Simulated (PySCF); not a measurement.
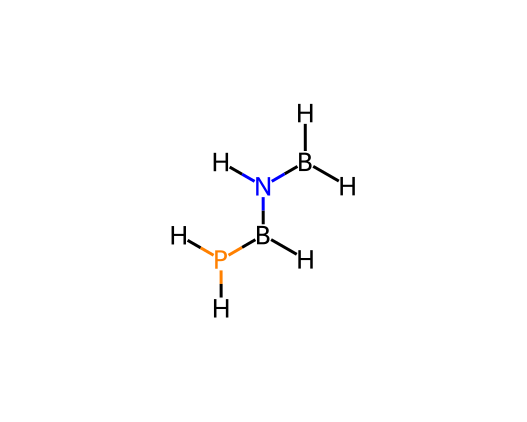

(Drawn from a calculation with PySCF.)

**Write the SMILES.**

BNBP

**Give the formula, hydrogens included.**

B2H6NP.

**An optimisation with PBE0-D3(BJ)/def2-SVP gave a structure of which point group?**

C1. Other conformers may differ.

Timing: the PBE0-D3(BJ)/def2-SVP geometry optimisation behind this (10 atoms in its input) needed 16 s of wall time on one thread of Arm Neoverse V2, with a peak memory of 0.39 GiB. The host was shared with other jobs, which can slow a run.
